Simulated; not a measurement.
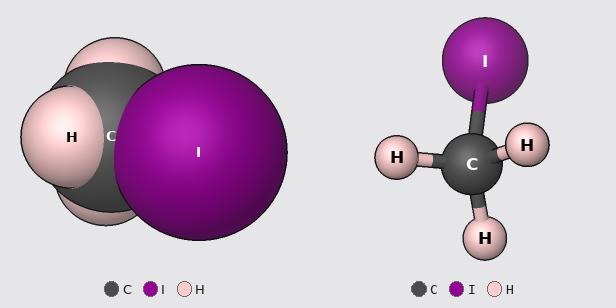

The same structure drawn twice, from different directions.

The computed structure is the end point of a PBE0-D4/def2-TZVP optimisation. No frequency run is at hand to confirm it as a minimum.

Count the atoms of each element.

Answer. CH3I, 5 atoms: 1 carbon, 3 hydrogen and 1 iodine.

How many atoms are distinct by symmetry?

Answer. 3: 1 C, 1 I, 3 H.

Count the bonded pairs by element.

Answer. 3 C–H, 1 C–I. Sticks follow a distance rule.

Give the symmetry (Schoenflies symbol).

Answer. C3v.

The parts below concern this one geometry. Atoms keep their numbers from picture to picture.

**Electronic properties**

No frequency run is at hand to confirm it as a minimum. Method: RHF-CCSD(T), frozen core/def2-TZVPPD, core potentials on I.

Give the T1 diagnostic at this level.

Answer. 0.008.

**Dipole moment**

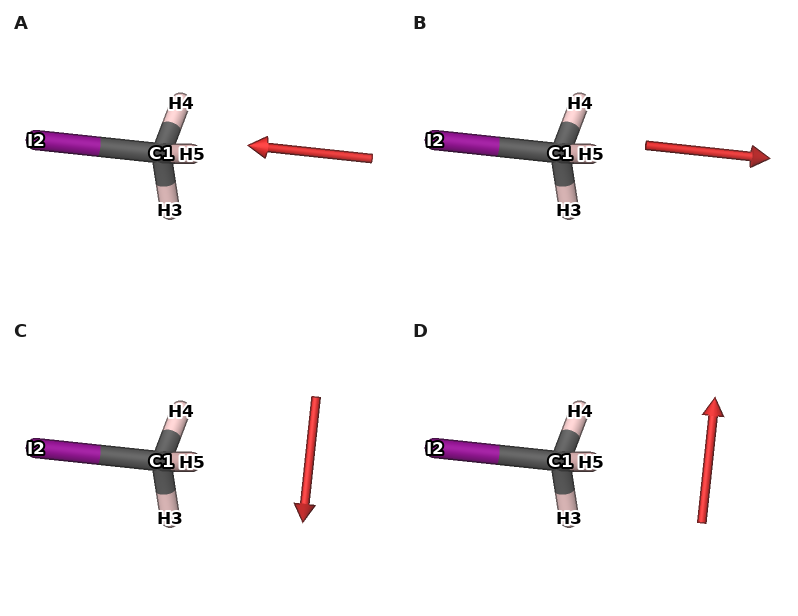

The same molecule four times, each with an arrow. No frequency run is at hand to confirm it as a minimum. Method: RKS PBE0-D4/def2-TZVP, core potentials on I.

Which arrow points along the dipole moment, from the negative to the positive end?

Answer. B. The dipole moment is 1.74 D; it points from the side of I2 to the side of H3, H4, H5 (the outermost atoms at the two ends).

**Charges**

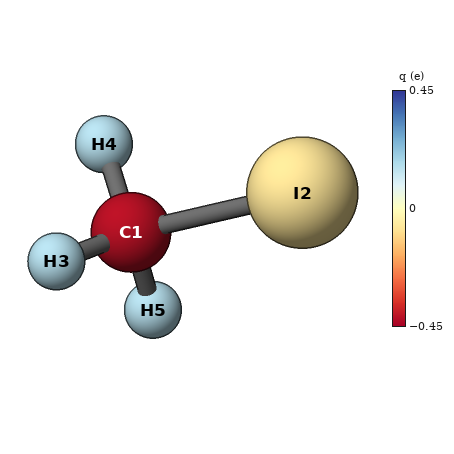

Atoms are coloured by their Mulliken charges. No frequency run is at hand to confirm it as a minimum. Properties computed with RKS PBE0-D4/def2-TZVP, core potentials on I.

Give the Mulliken charges atom by atom.

```tsv
atom	value (e)
C1	−0.41
I2	−0.07
H3	0.16
H4	0.16
H5	0.16
```

Mulliken values depend strongly on the basis set and can even reverse the polarity of a bond.

Wall time of the runs with 5 atoms in the input: CCSD(T)/def2-TZVPPD, 2.3 s; PBE0-D4/def2-TZVP relaxation, 6 s. They ran on one NVIDIA H100 GPU, with 3 threads (processor not recorded). The times give a sense of scale, and aren't a controlled comparison. Some GPUs were shared, so the times are rough. The program was a development build.
